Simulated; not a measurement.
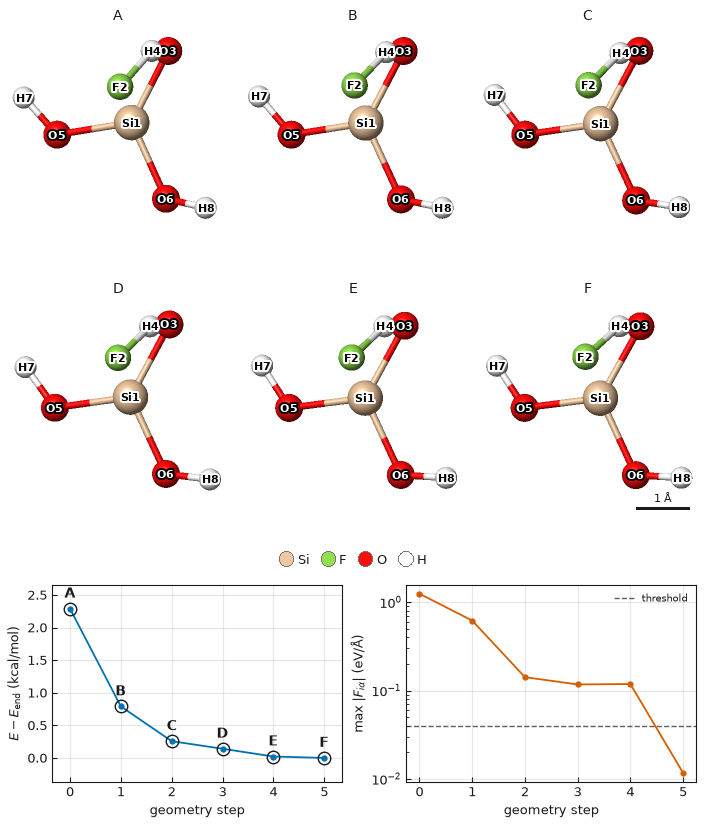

Frames of a constrained relaxation of SiH3O3F, marked on the history of the run. A ball-and-stick model, seen at a tilt.

The reaction that was planned forms F2–H4 and breaks Si1–F2, O3–H4 (atoms numbered from 1 in input order).

The calculation used an electronic-structure code, RKS PBE0-D4/def2-SVP.

Input
```yaml
crystal:
  periodic: [false, false, false]
  atoms:
    - {symbol: Si, position_ang: [-0.202700, 0.318700, 0.147400]}
    - {symbol: F, position_ang: [0.684900, -1.591500, -0.845900]}
    - {symbol: O, position_ang: [-1.239600, -0.365100, -0.778300]}
    - {symbol: H, position_ang: [-0.454000, -1.246500, -1.075800]}
    - {symbol: O, position_ang: [0.661100, 1.614100, -0.193500]}
    - {symbol: O, position_ang: [-0.006200, 0.101400, 1.713000]}
    - {symbol: H, position_ang: [0.797200, 1.894400, -1.095600]}
    - {symbol: H, position_ang: [-0.240700, -0.725500, 2.128700]}
basis:
  gaussian: {orbitals: def2-SVP}
hamiltonian: {xc: pbe0, dispersion: d4}
relax: {f_tol: 0.04, max_steps: 150, escape_saddle: false, constraints: [{distance: [1, 3]}, {distance: [0, 1]}, {distance: [2, 3]}]}
```

Run as
```bash
dft run in.yaml --threads 4 --pin off --events-out ev --progress --plain --max-ram 9574MiB
```

**What happens along the run?**

Over 5 geometry steps the energy falls by 2.29 kcal/mol. Largest force component left free by the constraints: 1.2 eV/Å at the start, 0.012 eV/Å at the end. H8 moves most after the best rigid fit: 0.16 Å. Largest moves by element: H 0.16 Å, F 0.11 Å, O 0.08 Å, Si 0.07 Å. Near-neighbour distances that change, for instance: Si1–O3 1.549 → 1.577 Å, Si1–O5 1.594 → 1.615 Å, O5–H7 0.954 → 0.964 Å. Bond angles that change, for instance: Si1–O5–H7 121.2° → 116.0°, Si1–O3–H4 91.9° → 87.0°, O5–Si1–O6 104.7° → 106.8°. From step 0 to 1: H8 moves most (0.04 Å), energy −1.50 kcal/mol. From step 1 to 2: H8 moves most (0.04 Å), energy −0.53 kcal/mol. From step 2 to 3: H8 moves most (0.03 Å), energy −0.12 kcal/mol. From step 3 to 4: H atoms move most (0.05 Å), energy −0.12 kcal/mol. From step 4 to 5: F2 moves most (0.03 Å), energy −0.02 kcal/mol.

| step | E − E(0), kcal/mol | largest force component, eV/Å |
| --- | --- | --- |
| 0 | 0.00 | 1.2474 |
| 1 | -1.50 | 0.6193 |
| 2 | -2.03 | 0.1418 |
| 3 | -2.15 | 0.1172 |
| 4 | -2.27 | 0.1186 |
| 5 | -2.29 | 0.0117 |

Cost: the PBE0-D4/def2-SVP run behind this (8 atoms in its input) took 4.2 s of wall time on 4 threads of Intel Xeon 6975P-C. The host was shared, and the program was a development build.
